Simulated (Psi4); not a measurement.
## SiHCl₂O₂: energy and gradient calculation

- system: SiHCl₂O₂, multiplicity 2
- method: HF/aug-cc-pVDZ, UHF (Psi4 1.11)

The geometry comes from this level: PBE0-D4/def2-TZVP.

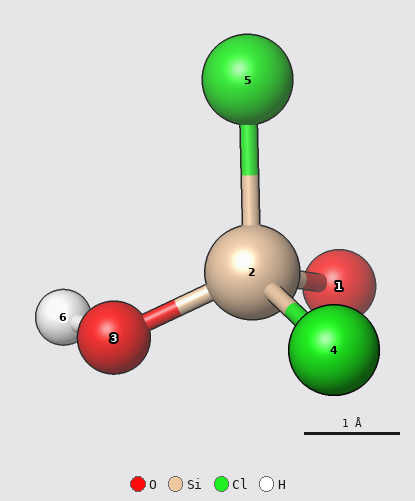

The structure (ball-and-stick view, seen at a tilt; atoms are numbered from 1 in the order of the input). Bond lengths as drawn: Cl–Si 2.01 to 2.03 Å, H–O 0.96 Å and O–Si 1.62 to 1.65 Å.

**The input (job.inp)**
```
memory 1.6 GB

molecule {
  0 2
  O     -1.226100     0.180900     1.211600
  Si    -0.270900     0.041200    -0.123700
  O      1.051900    -0.855800     0.114900
  Cl    -1.218400    -0.789200    -1.696000
  Cl     0.111400     2.012000    -0.434200
  H      1.594100    -0.653200     0.881200
  symmetry c1
}

set {
  basis     aug-cc-pVDZ
  reference uhf
  scf_type  df
  guess     sad
}

result, w = gradient('scf', return_wfn=True)
```

Machine: 1 thread of Intel Xeon @ 2.90GHz (Ice Lake), 64 GiB of memory available, shared host.

Launched with:
```bash
psi4 -i job.inp -o job.out -n 1
```

**The program's output**
```
Psi4 1.11 release

gradient() will perform analytic gradient computation.

   => Loading Basis Set <=

    Name: AUG-CC-PVDZ
    Role: ORBITAL
    Keyword: BASIS

         ---------------------------------------------------------
                                   SCF
                              UHF Reference
                        1 Threads,   1525 MiB Core
         ---------------------------------------------------------

  ==> Geometry <==

    Molecular point group: c1
    Full point group: C1

    Geometry (in Angstrom), charge = 0, multiplicity = 2:

       Center              X                  Y                   Z               Mass
    ------------   -----------------  -----------------  -----------------  -----------------
         O           -0.863496833034    -0.067046806175     1.638191328959    15.994914619570
         SI           0.091703166966    -0.206746806175     0.302891328959    27.976926534650
         O            1.414503166966    -1.103746806175     0.541491328959    15.994914619570
         CL          -0.855796833034    -1.037146806175    -1.269408671041    34.968852682000
         CL           0.474003166966     1.764053193825    -0.007608671041    34.968852682000
         H            1.956703166966    -0.901146806175     1.307791328959     1.007825032230

  Running in c1 symmetry.

  Rotational constants: A =      0.10542  B =      0.06546  C =      0.05655 [cm^-1]
  Rotational constants: A =   3160.53069  B =   1962.47291  C =   1695.44080 [MHz]
  Nuclear repulsion =  366.858493986013968

  Charge       = 0
  Multiplicity = 2
  Electrons    = 65
  Nalpha       = 33
  Nbeta        = 32

  ==> Algorithm <==

  SCF Algorithm Type is DF.
  DIIS enabled.
  MOM disabled.
  Fractional occupation disabled.
  Guess Type is SAD.
  Energy threshold   = 1.00e-08
  Density threshold  = 1.00e-08
  Integral threshold = 1.00e-12

  ==> Primary Basis <==

  Basis Set: AUG-CC-PVDZ
    Blend: AUG-CC-PVDZ
    Number of shells: 56
    Number of basis functions: 136
    Number of Cartesian functions: 146
    Spherical Harmonics?: true
    Max angular momentum: 2

   => Loading Basis Set <=

    Name: (AUG-CC-PVDZ AUX)
    Role: JKFIT
    Keyword: DF_BASIS_SCF

  ==> Integral Setup <==

  DFHelper Memory: AOs need 0.087 GiB; user supplied 1.118 GiB.
  SCF_SUBTYPE=INCORE selected. In-core MEM_DF algorithm will be used.
  Using in-core AOs.

  ==> MemDFJK: Density-Fitted J/K Matrices <==

    J tasked:                   Yes
    K tasked:                   Yes
    wK tasked:                   No
    Memory [MiB]:              1144
    Algorithm:                 Core
    Schwarz Cutoff:           1E-12
    Mask sparsity (%):       0.0000
    Fitting Condition:        1E-10

   => Auxiliary Basis Set <=

  Basis Set: (AUG-CC-PVDZ AUX)
    Blend: AUG-CC-PVDZ-JKFIT
    Number of shells: 188
    Number of basis functions: 588
    Number of Cartesian functions: 687
    Spherical Harmonics?: true
    Max angular momentum: 3

  Minimum eigenvalue in the overlap matrix is 6.1136451675E-04.
  Reciprocal condition number of the overlap matrix is 7.6620585372E-05.
    Using symmetric orthogonalization.

  ==> Pre-Iterations <==

  SCF Guess: Superposition of Atomic Densities via on-the-fly atomic UHF (no occupation information).

   -------------------------
    Irrep   Nso     Nmo
   -------------------------
     A        136     136
   -------------------------
    Total     136     136
   -------------------------

  ==> Iterations <==

                           Total Energy        Delta E     RMS |[F,P]|

   @DF-UHF iter SAD: -1357.58845771907227   -1.35759e+03   0.00000e+00
   @DF-UHF iter   1: -1357.99848649433125   -4.10029e-01   5.56875e-03 ADIIS/DIIS
   @DF-UHF iter   2: -1358.03522029427927   -3.67338e-02   6.40913e-03 ADIIS/DIIS
   @DF-UHF iter   3: -1358.35544595050510   -3.20226e-01   1.16153e-03 ADIIS/DIIS
   @DF-UHF iter   4: -1358.39521273814353   -3.97668e-02   8.00778e-04 ADIIS/DIIS
   @DF-UHF iter   5: -1358.41263922305006   -1.74265e-02   3.25674e-04 ADIIS/DIIS
   @DF-UHF iter   6: -1358.41712768734897   -4.48846e-03   9.99189e-05 DIIS
   @DF-UHF iter   7: -1358.41748142667780   -3.53739e-04   7.12362e-05 DIIS
   @DF-UHF iter   8: -1358.41763443052218   -1.53004e-04   3.08795e-05 DIIS
   @DF-UHF iter   9: -1358.41768569784858   -5.12673e-05   2.40883e-05 DIIS
   @DF-UHF iter  10: -1358.41772966527742   -4.39674e-05   2.04704e-05 DIIS
   @DF-UHF iter  11: -1358.41779972987183   -7.00646e-05   1.69731e-05 DIIS
   @DF-UHF iter  12: -1358.41785214028641   -5.24104e-05   1.48586e-05 DIIS
   @DF-UHF iter  13: -1358.41788344985139   -3.13096e-05   1.41031e-05 DIIS
   @DF-UHF iter  14: -1358.41791174920445   -2.82994e-05   1.34753e-05 DIIS
   @DF-UHF iter  15: -1358.41797265251603   -6.09033e-05   1.25669e-05 DIIS
   @DF-UHF iter  16: -1358.41810206632476   -1.29414e-04   1.13471e-05 DIIS
   @DF-UHF iter  17: -1358.41814566828066   -4.36020e-05   9.95006e-06 DIIS
   @DF-UHF iter  18: -1358.41826429148614   -1.18623e-04   1.18598e-05 DIIS
   @DF-UHF iter  19: -1358.41826903361721   -4.74213e-06   5.16065e-06 DIIS
   @DF-UHF iter  20: -1358.41830131393567   -3.22803e-05   2.21449e-05 DIIS
   @DF-UHF iter  21: -1358.41830555541151   -4.24148e-06   1.37735e-05 DIIS
   @DF-UHF iter  22: -1358.41830882487488   -3.26946e-06   4.75793e-06 DIIS
   @DF-UHF iter  23: -1358.41830947941253   -6.54538e-07   2.44072e-06 DIIS
   @DF-UHF iter  24: -1358.41830955957585   -8.01633e-08   1.51426e-07 DIIS
   @DF-UHF iter  25: -1358.41830956376430   -4.18845e-09   1.69827e-07 DIIS
   @DF-UHF iter  26: -1358.41830956438866   -6.24368e-10   6.81321e-08 DIIS
   @DF-UHF iter  27: -1358.41830956458080   -1.92131e-10   5.42887e-08 DIIS
   @DF-UHF iter  28: -1358.41830956471517   -1.34378e-10   2.56065e-08 DIIS
   @DF-UHF iter  29: -1358.41830956485887   -1.43700e-10   3.76841e-08 DIIS
   @DF-UHF iter  30: -1358.41830956488593   -2.70575e-11   4.65133e-09 DIIS
  Energy and wave function converged.

  ==> Post-Iterations <==

   @Spin Contamination Metric:   7.007047480E-03
   @S^2 Expected:                7.500000000E-01
   @S^2 Observed:                7.570070475E-01
   @S   Expected:                5.000000000E-01
   @S   Observed:                5.000000000E-01

    Orbital Energies [Eh]
    ---------------------

    Alpha Occupied:

       1A   -104.853275     2A   -104.853047     3A    -68.938514
       4A    -20.663634     5A    -20.614876     6A    -10.582242
       7A    -10.581860     8A     -8.049543     9A     -8.049495
      10A     -8.046854    11A     -8.046745    12A     -8.046698
      13A     -8.046278    14A     -6.271900    15A     -4.380066
      16A     -4.379550    17A     -4.379514    18A     -1.420678
      19A     -1.391722    20A     -1.141062    21A     -1.117317
      22A     -0.793506    23A     -0.714951    24A     -0.690832
      25A     -0.638578    26A     -0.621968    27A     -0.575566
      28A     -0.574040    29A     -0.541667    30A     -0.512311
      31A     -0.498342    32A     -0.488688    33A     -0.476993

    Alpha Virtual:

      34A      0.032600    35A      0.057393    36A      0.058252
      37A      0.062983    38A      0.088861    39A      0.124299
      40A      0.129699    41A      0.143773    42A      0.146896
      43A      0.165140    44A      0.183955    45A      0.188323
      46A      0.193352    47A      0.208457    48A      0.212861
      49A      0.218685    50A      0.227697    51A      0.244545
      52A      0.252644    53A      0.255508    54A      0.273257
      55A      0.280215    56A      0.297519    57A      0.317520
      58A      0.330978    59A      0.342254    60A      0.358038
      61A      0.384677    62A      0.397502    63A      0.404333
      64A      0.437450    65A      0.469522    66A      0.485976
      67A      0.493159    68A      0.508100    69A      0.541265
      70A      0.557245    71A      0.569277    72A      0.593609
      73A      0.609604    74A      0.629211    75A      0.636401
      76A      0.661184    77A      0.690073    78A      0.743667
      79A      0.755888    80A      0.772253    81A      0.810605
      82A      0.823156    83A      0.846035    84A      0.941036
      85A      0.955219    86A      0.966585    87A      0.975855
      88A      0.990005    89A      1.049211    90A      1.060962
      91A      1.086557    92A      1.120622    93A      1.130832
      94A      1.166285    95A      1.177588    96A      1.189233
      97A      1.202218    98A      1.228176    99A      1.270798
     100A      1.286281   101A      1.369517   102A      1.390342
     103A      1.427483   104A      1.445219   105A      1.459960
     106A      1.466514   107A      1.472208   108A      1.490505
     109A      1.503515   110A      1.512487   111A      1.539072
     112A      1.552739   113A      1.585388   114A      1.594829
     115A      1.702864   116A      1.726710   117A      1.761746
     118A      1.790330   119A      1.843983   120A      1.908311
     121A      2.122130   122A      2.272554   123A      2.467634
     124A      2.721039   125A      2.808718   126A      2.949017
     127A      3.540876   128A      3.552529   129A      3.580444
     130A      3.632744   131A      3.648065   132A      3.670384
     133A      3.672339   134A      3.711187   135A      3.770091
     136A      4.202053

    Beta Occupied:

       1A   -104.853273     2A   -104.852459     3A    -68.938973
       4A    -20.624674     5A    -20.614783     6A    -10.582242
       7A    -10.581230     8A     -8.049567     9A     -8.048276
      10A     -8.046771    11A     -8.046733    12A     -8.045929
      13A     -8.045307    14A     -6.272608    15A     -4.380795
      16A     -4.380501    17A     -4.379952    18A     -1.401812
      19A     -1.256779    20A     -1.135476    21A     -1.114164
      22A     -0.790296    23A     -0.683069    24A     -0.626789
      25A     -0.613875    26A     -0.572527    27A     -0.551867
      28A     -0.532119    29A     -0.509173    30A     -0.493442
      31A     -0.488790    32A     -0.475975

    Beta Virtual:

      33A      0.020173    34A      0.033807    35A      0.057788
      36A      0.063252    37A      0.065763    38A      0.089949
      39A      0.124328    40A      0.130740    41A      0.143967
      42A      0.148268    43A      0.166477    44A      0.185081
      45A      0.189200    46A      0.194269    47A      0.213149
      48A      0.216104    49A      0.227356    50A      0.244039
      51A      0.247000    52A      0.255313    53A      0.258150
      54A      0.275059    55A      0.288806    56A      0.300826
      57A      0.320889    58A      0.332504    59A      0.346267
      60A      0.359555    61A      0.391565    62A      0.406454
      63A      0.414521    64A      0.455136    65A      0.470336
      66A      0.488901    67A      0.495708    68A      0.511390
      69A      0.546445    70A      0.559751    71A      0.572951
      72A      0.594802    73A      0.611576    74A      0.631477
      75A      0.636689    76A      0.662333    77A      0.692342
      78A      0.744974    79A      0.763667    80A      0.776597
      81A      0.816046    82A      0.826199    83A      0.847393
      84A      0.949420    85A      0.958995    86A      0.973661
      87A      0.980195    88A      1.003439    89A      1.053605
      90A      1.066939    91A      1.098022    92A      1.122072
      93A      1.138889    94A      1.173701    95A      1.186350
      96A      1.199821    97A      1.226876    98A      1.247324
      99A      1.281324   100A      1.294619   101A      1.372306
     102A      1.397410   103A      1.430679   104A      1.450460
     105A      1.465755   106A      1.467762   107A      1.473571
     108A      1.504793   109A      1.513709   110A      1.530086
     111A      1.543547   112A      1.555415   113A      1.598101
     114A      1.621768   115A      1.708578   116A      1.729269
     117A      1.779891   118A      1.820511   119A      1.861476
     120A      1.914627   121A      2.122911   122A      2.272908
     123A      2.468536   124A      2.736205   125A      2.825647
     126A      2.950051   127A      3.591824   128A      3.632317
     129A      3.648588   130A      3.656071   131A      3.671179
     132A      3.694617   133A      3.717570   134A      3.720137
     135A      3.788119   136A      4.202331

    Final Occupation by Irrep:
              A
    DOCC [    32 ]
    SOCC [     1 ]
    NA   [    33 ]
    NB   [    32 ]

  @DF-UHF Final Energy: -1358.41830956488593

   => Energetics <=

    Nuclear Repulsion Energy =            366.8584939860139684
    One-Electron Energy =               -2609.5810668687972793
    Two-Electron Energy =                 884.3042633178973801
    Total Energy =                      -1358.4183095648859307

  UHF NO Occupations:
  HONO-2 :   31  A 1.9992798
  HONO-1 :   32  A 1.9982199
  HONO-0 :   33  A 1.0000000
  LUNO+0 :   34  A 0.0017801
  LUNO+1 :   35  A 0.0007202
  LUNO+2 :   36  A 0.0005334
  LUNO+3 :   37  A 0.0004566

Computation Completed

Properties will be evaluated at   0.000000,   0.000000,   0.000000 [a0]

Properties computed using the SCF density matrix

 Multipole Moments:

 ------------------------------------------------------------------------------------
     Multipole            Electronic (a.u.)      Nuclear  (a.u.)        Total (a.u.)
 ------------------------------------------------------------------------------------

 L = 1.  Multiply by 2.5417464519 to convert [e a0] to [Debye]
 Dipole X            :         -1.6150855            2.1885029            0.5734174
 Dipole Y            :          1.4207997           -1.5203648           -0.0995651
 Dipole Z            :         -2.0560097            2.4121152            0.3561054
 Magnitude           :                                                    0.6822989

 ------------------------------------------------------------------------------------

	total time  =          8 seconds =       0.13 minutes

         ------------------------------------------------------------
                                   SCF GRAD
         ------------------------------------------------------------

  ==> Geometry <==

    Molecular point group: c1
    Full point group: C1

    Geometry (in Angstrom), charge = 0, multiplicity = 2:

       Center              X                  Y                   Z               Mass
    ------------   -----------------  -----------------  -----------------  -----------------
         O           -0.863496833034    -0.067046806175     1.638191328959    15.994914619570
         SI           0.091703166966    -0.206746806175     0.302891328959    27.976926534650
         O            1.414503166966    -1.103746806175     0.541491328959    15.994914619570
         CL          -0.855796833034    -1.037146806175    -1.269408671041    34.968852682000
         CL           0.474003166966     1.764053193825    -0.007608671041    34.968852682000
         H            1.956703166966    -0.901146806175     1.307791328959     1.007825032230

  Nuclear repulsion =  366.858493986013968

  ==> Basis Set <==

  Basis Set: AUG-CC-PVDZ
    Blend: AUG-CC-PVDZ
    Number of shells: 56
    Number of basis functions: 136
    Number of Cartesian functions: 146
    Spherical Harmonics?: true
    Max angular momentum: 2

  ==> DFJKGrad: Density-Fitted SCF Gradients <==

    Gradient:                    1
    J tasked:                  Yes
    K tasked:                  Yes
    wK tasked:                  No
    Integrals threads:           1
    Memory [MiB]:             1144
    Schwarz Cutoff:          1E-12
    Fitting Condition:       1E-10

   => Auxiliary Basis Set <=

  Basis Set: (AUG-CC-PVDZ AUX)
    Blend: AUG-CC-PVDZ-JKFIT
    Number of shells: 188
    Number of basis functions: 588
    Number of Cartesian functions: 687
    Spherical Harmonics?: true
    Max angular momentum: 3

  -Total Gradient:
     Atom            X                  Y                   Z
    ------   -----------------  -----------------  -----------------
       1        0.014503109045     0.003239269335    -0.020202099860
       2       -0.005281833446    -0.004875585997     0.012261717718
       3       -0.020387892071     0.002976079936    -0.018993391820
       4        0.006654548813     0.005187085243     0.008638525405
       5       -0.004376872319    -0.010949245047     0.003897082287
       6        0.008888939976     0.004422396527     0.014398166272

	total time  =          2 seconds =       0.03 minutes

    Psi4 run time: 0:00:10.43
```

**Results in brief**

| quantity | value |
| --- | --- |
| outcome | converged |
| total energy | −1358.418310 hartree |
| basis functions | 136 |
| largest force | 1.441 eV/Å |
| ⟨S²⟩ | 0.757 |
| dipole moment | 1.73 D |
| wall time | 12 s |
| peak memory | 0.34 GiB |
